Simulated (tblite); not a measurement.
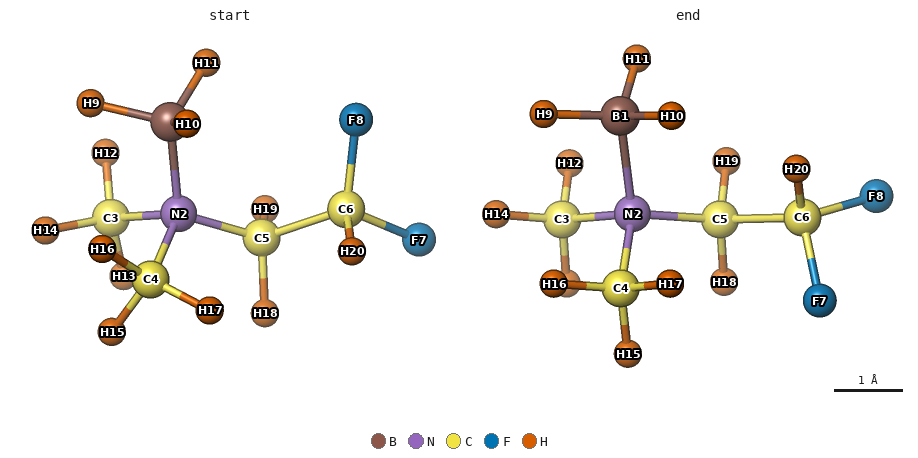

The structure of C4H12BF2N before (left) and after (right) a relaxation, at one scale.

A ball-and-stick model, seen at a tilt.

Level of theory: GFN2-xTB geometry optimisation, gas phase (tblite). 

> What changed between the two?

After 124 geometry steps the energy has fallen by 123.3 kJ/mol. F7 moves most after the best rigid fit: 1.87 Å. By element the largest moves are F 1.87 Å, H 1.24 Å, C 0.30 Å, B 0.20 Å, N 0.09 Å. Some distances before and after: B1–N2 1.498 → 1.659 Å, N2–C5 1.402 → 1.465 Å, C6–F7 1.405 → 1.358 Å, C6–H20 1.139 → 1.097 Å. Among the angles between lasting bonds that change: N2–B1–H11 114.8° → 105.9°, H9–B1–H11 104.1° → 112.9°, C5–C6–F8 117.4° → 108.9°. Among other motions, groups turn about C5–C6 by about 105°, N2–C4 by about 35°, N2–C5 by about 25°.

Run time: the GFN2-xTB geometry optimisation behind this (20 atoms in its input) took 3.2 s of wall time on one thread of Intel Xeon at 2.5 GHz, with a peak memory of 0.18 GiB. The host was shared, so the time is rough.
